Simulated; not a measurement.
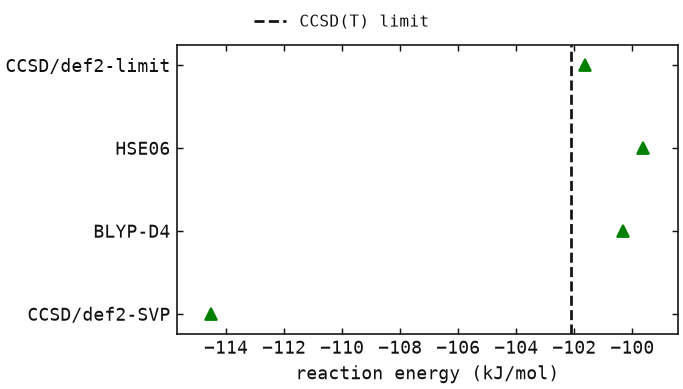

Electronic reaction energy of CH₅B₂FO (BB(F)OC) + HCl (Cl) → CH₃BClFO (COB(F)Cl) + BH₃ (B) (SMILES in brackets) at several levels (functionals in def2-TZVPP unless a basis is named), isolated molecules at PBE0-D4 triple-zeta geometries, minima by their frequencies, no zero-point or thermal terms. The line is frozen-core CCSD(T) at the basis limit (MP2 extrapolated from triple and quadruple zeta, plus CCSD(T) less MP2 in a smaller set). No dispersion term is added to HSE06. The distance of CCSD/def2-SVP to the limit includes basis error.

**What do zero-point energy and temperature add?**

Zero-point change 3.0 kJ/mol; at 298.15 K and 1 bar the CCSD(T) limit plus thermal terms gives an enthalpy of reaction of −100.1 and a free energy of −100.5 kJ/mol (harmonic PBE0-D4 modes, ideal gas).

**Which level comes closest to the line (CCSD(T) limit), and which misses most?**

Closest CCSD/def2-limit (−101.6 kJ/mol), against −102.1 kJ/mol; farthest CCSD/def2-SVP (−114.5 kJ/mol).

Caveats: one conformer of each flexible molecule.
